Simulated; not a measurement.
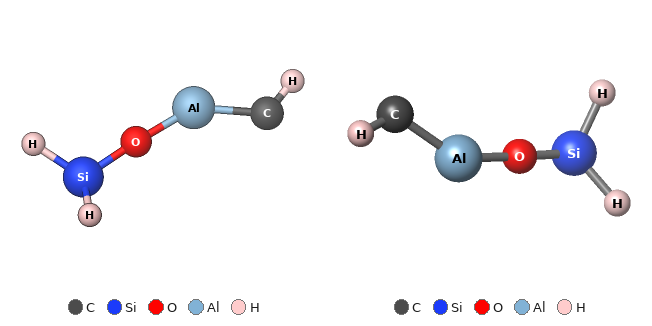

Two views of one molecule.

The geometry was computed by an optimisation with PBE0-D4/def2-TZVP. No frequency run is at hand to confirm it as a minimum.

> Which formula does it have?

CH₃AlOSi, 7 atoms: 1 carbon, 3 hydrogen, 1 aluminium, 1 oxygen and 1 silicon.

> How many sets of symmetry-equivalent atoms are there?

7: 1 C, 1 Si, 1 O, 1 Al, 1 H, 1 H, 1 H.

> What is the point group of this geometry?

C1.

> How many bonds of each kind are drawn?

2 Si–H, 1 O–Si, 1 C–H, 1 C–Al, 1 Al–O. Sticks follow a distance rule.

The parts below concern this one geometry. Atoms keep their numbers from picture to picture.

## Dipole moment

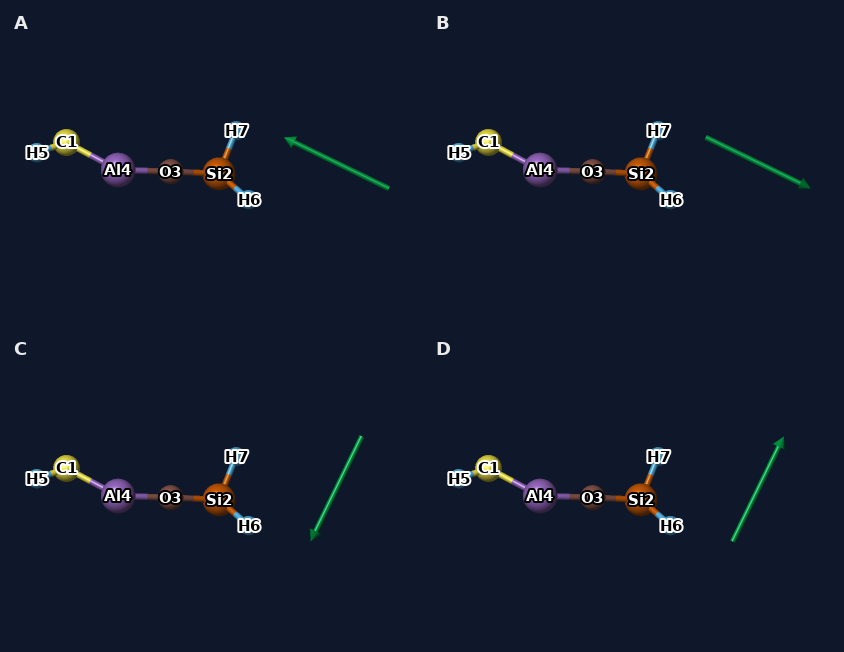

The same molecule four times, each with an arrow. No frequency run is at hand to confirm it as a minimum. Method: RKS PBE0-D4/def2-TZVP.

> Which arrow points along the dipole moment, from the negative to the positive end?

B. The dipole moment is 4.15 D; it points from the side of H5 to the side of H6 (the outermost atoms at the two ends).

## Electronic properties

No frequency run is at hand to confirm it as a minimum. Method: RKS PBE0-D4/def2-TZVPP.

> Estimate the dispersion correction.

−12.9 kJ/mol.

> Give the HOMO–LUMO gap at this level.

1.09 eV.

> Give the HOMO energy (Kohn–Sham orbital) at this level.

−5.05 eV.

## Charges

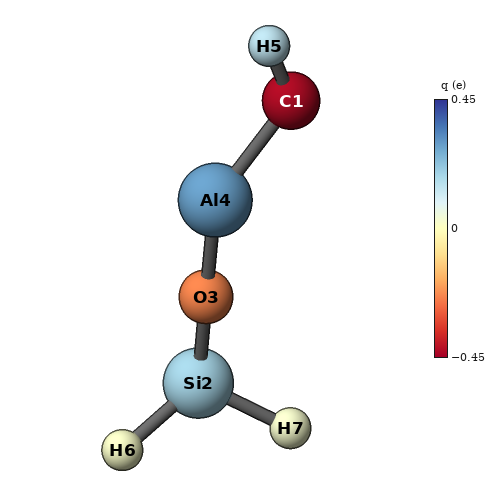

Atoms are coloured by their Mulliken charges. No frequency run is at hand to confirm it as a minimum. Level of theory: RKS PBE0-D4/def2-TZVP.

> Which atom carries the highest charge (most positive or least negative)?

Al4 (0.29 e).

> And the lowest?

C1 (−0.42 e).

Give the Mulliken charges atom by atom.

```csv
atom,value (e)
C1,−0.42
Si2,0.19
O3,−0.23
Al4,0.29
H5,0.15
H6,0.02
H7,0.02
```

Mulliken values depend strongly on the basis set and can even reverse the polarity of a bond.

Wall times with 7 atoms in the input: PBE0-D4/def2-TZVPP, 2.9 s; PBE0-D4/def2-TZVP, 50 s. They ran on 2 threads of Arm Neoverse V2. Launch command: `dft run in.yaml --threads 2 --pin off --events-out ev --progress --plain --max-ram 4352MiB`. This isn't a like-for-like benchmark. The hosts were shared, so the times are rough. The program was a development build.
